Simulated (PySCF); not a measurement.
**C$_{2}$H$_{12}$AsNSi$_{2}$ (SMILES CN(C)[SiH2][SiH2][AsH2]): density, localisation and related maps**

Input

```
{"job": {"kind": "uv", "xc": "CAM-B3LYP", "basis": "def2-SVPD", "nstates": 8, "ntriplets": 3}, "charge": 0, "multiplicity": 1}
C     -0.867487     0.769594    -1.372829
N     -1.185718    -0.299688    -0.463563
C     -2.256244     0.051782     0.433143
Si     0.080337    -1.355305     0.063215
Si     1.681455    -0.281614     1.376593
As     3.324132     0.906570     0.204672
H     -1.758125     1.057513    -1.937695
H     -0.104576     0.438241    -2.074317
H     -0.495561     1.662698    -0.848149
H     -2.000591     0.912768     1.065621
H     -2.485490    -0.793778     1.076796
H     -3.151004     0.307532    -0.141171
H     -0.641229    -2.449792     0.722436
H      0.655620    -1.844077    -1.202153
H      1.058088     0.694706     2.299526
H      2.388241    -1.208669     2.282843
H      3.443290    -0.164139    -0.843375
H      2.306103     1.601976    -0.653247
```

Launched as:

```sh
OMP_NUM_THREADS=1 python probes_run.py task.json out
```

Geometry: GFN2-xTB.

Level of theory: CAM-B3LYP/def2-SVPD, SCF density, gas phase in PySCF.

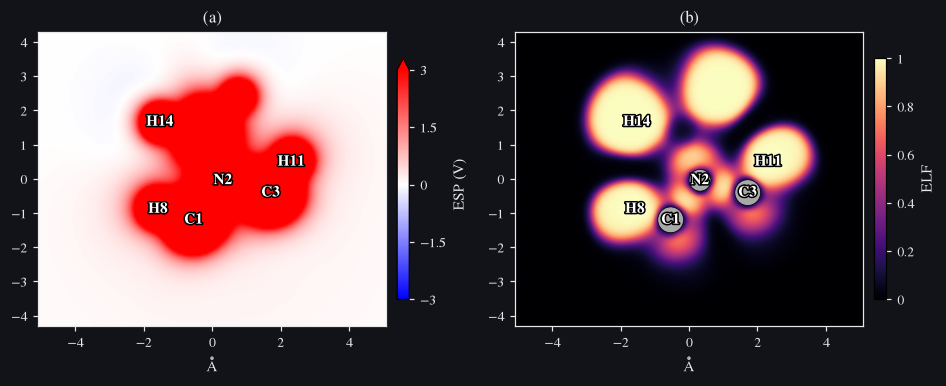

Figure 1. (a) molecular electrostatic potential; (b) electron localisation function on the plane of atoms C1, N2 and C3. Grey discs cover the atomic cores in the ELF map.

> Read the bonding off the picture.

- Atoms in the plane: C, N and H.
- C–N (1.44 Å): the ELF peaks at about 0.95 between the atoms: a covalent bond.
- C–H (1.09 Å): the ELF climbs to about 1 towards the hydrogen, as it does in any bond to H; a covalent bond by its length.
- The potential has no marked negative region in this plane.

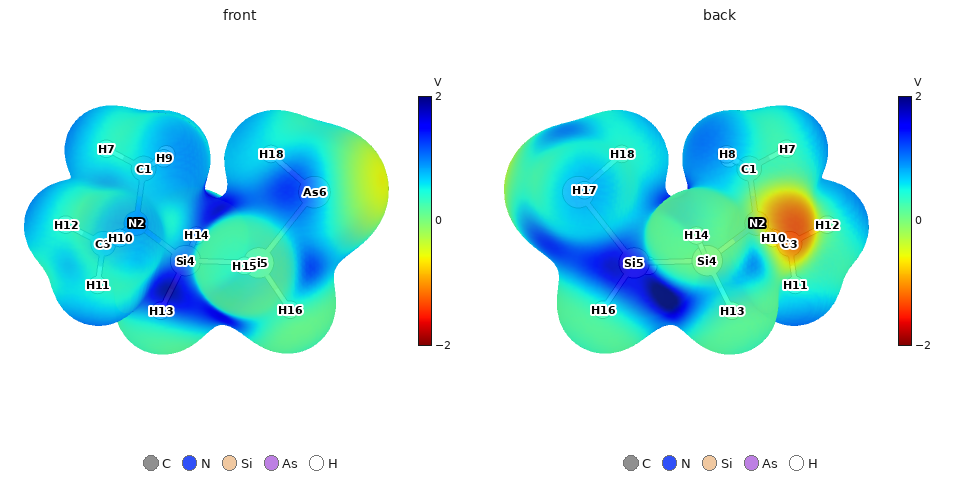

Figure 2. The molecular electrostatic potential painted on the density surface at 0.004 e/bohr³, seen from the front and from behind; red is negative and blue positive.

> Which sites attract a positive test charge, and which a negative one?

A positive charge is drawn to the negative regions and a negative charge to the positive ones. The most negative region (about −1.3 V) lies over N2, the most positive (about +1.9 V) over Si4. N2 is a likely acceptor of a hydrogen bond.

> How polar is the molecule by this calculation?

Its dipole moment is 0.87 D.

Cost: the TDDFT CAM-B3LYP/def2-SVPD run behind this (18 atoms in its input) took 3.5 min on one thread of Intel Xeon at 2.5 GHz, with a peak memory of 1.2 GiB. The host was shared, so the time is rough.
